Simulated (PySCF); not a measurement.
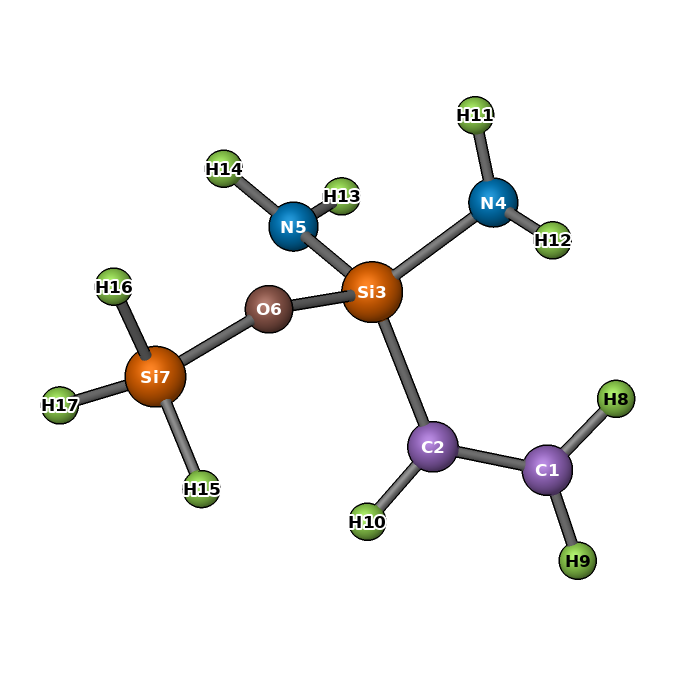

The questions are on ESP-fitted charges. The computed structure is the end point of a GFN2-xTB optimisation. No frequency run is at hand to confirm it as a minimum. Method: PBE0/pcSseg-1, gas phase (PySCF 2.14.0).

### Which atom carries the highest charge (most positive or least negative)?

Si3 (1.22 e).

### And the lowest?

N5 (−1.15 e).

Give the ESP-fitted charges atom by atom.

| atom | value (e) |
| --- | --- |
| C1 | −0.29 |
| C2 | −0.39 |
| Si3 | 1.22 |
| N4 | −1.12 |
| N5 | −1.15 |
| O6 | −0.59 |
| Si7 | 0.61 |
| H8 | 0.16 |
| H9 | 0.15 |
| H10 | 0.17 |
| H11 | 0.40 |
| H12 | 0.38 |
| H13 | 0.41 |
| H14 | 0.42 |
| H15 | −0.14 |
| H16 | −0.12 |
| H17 | −0.12 |

The geometry is semi-empirical. Around Si such bond lengths and angles can be off by a tenth of an ångström or more and by several degrees, and values that hang on the shape move with them.

Timing: the PBE0/pcSseg-1 NMR shielding run behind this (17 atoms in its input) took 67 s on one thread of Arm Neoverse N1, with a peak memory of 0.83 GiB. The host was shared with other jobs, which can slow a run.
